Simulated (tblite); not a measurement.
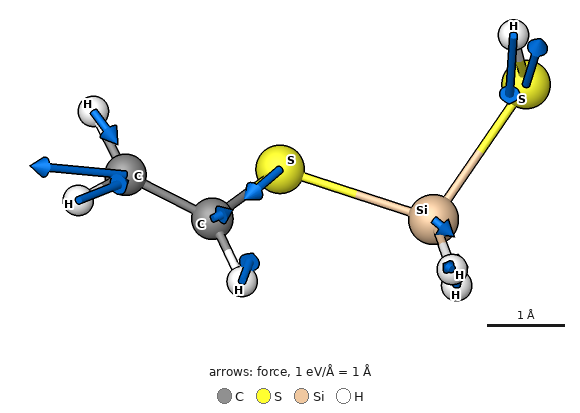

Starting geometry of C2H6S2Si with the computed forces as blue arrows. Style: ball-and-stick. Shown at a tilt.

These are results of tblite, GFN2-xTB geometry optimisation, gas phase, not measurements. 

Question: Is this structure relaxed? If not, where do the atoms go?

Answer: It isn't relaxed: the largest force vector, on an H atom, is 1.56 eV/Å. The final displacements have little in common with the starting forces (cosine between the two patterns 0.26). After 120 geometry steps the energy has fallen by 8.45 kcal/mol. The atom that moves furthest after the best rigid fit is an S atom (1.32 Å). By element the largest moves are S 1.32 Å, H 1.01 Å, Si 0.36 Å, C 0.22 Å. Near-neighbour distances that change, for instance: H–S 1.418 → 1.324 Å, C–S 1.802 → 1.761 Å, C–H 1.117 → 1.076 Å, H–Si 1.478 → 1.454 Å. Among the angles between lasting bonds that change: Si–S–H 105.8° → 97.2°, S–C–H 122.0° → 114.5°, C–S–Si 106.4° → 99.8°. Among other motions, groups turn about S–Si by about 70°, S–Si by about 55°, C–S by about 35°. Cost: 1.2 s on 1 thread of Arm Neoverse N1, on a shared host.
